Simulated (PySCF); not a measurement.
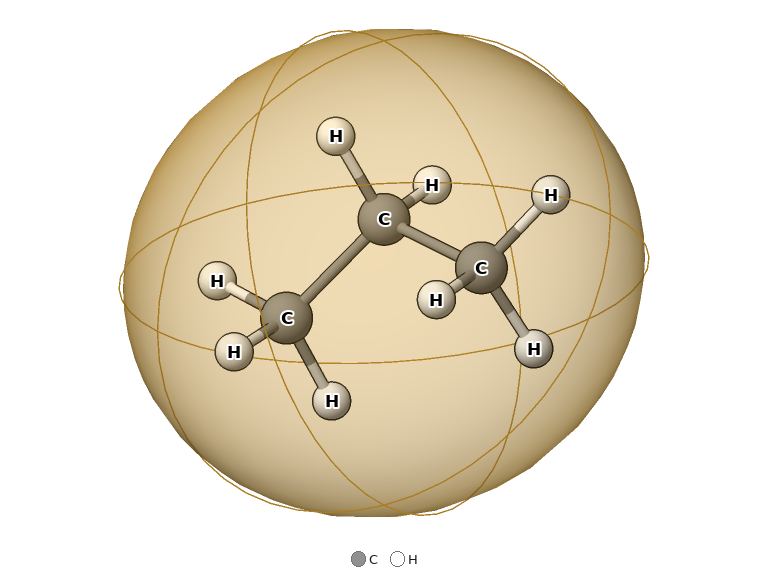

The ellipsoid shows the static dipole polarisability: its half-axes are proportional to the principal values. The geometry was computed by an optimisation with PBE0-D3(BJ)/def2-SVP. No frequency run is at hand to confirm it as a minimum. Computed with B3LYP/def2-SVPD (PySCF 2.14.0).

> How large and how anisotropic is the polarisability?

Principal values 38.0, 40.0, 44.7 bohr³; mean 40.9 bohr³ (6.06 Å³); anisotropy 6.0 bohr³, so the longest axis is 1.18 times the shortest.

Timing: the TDDFT B3LYP/def2-SVPD run behind this (11 atoms in its input) took 23 s of wall time on one thread (processor not recorded).
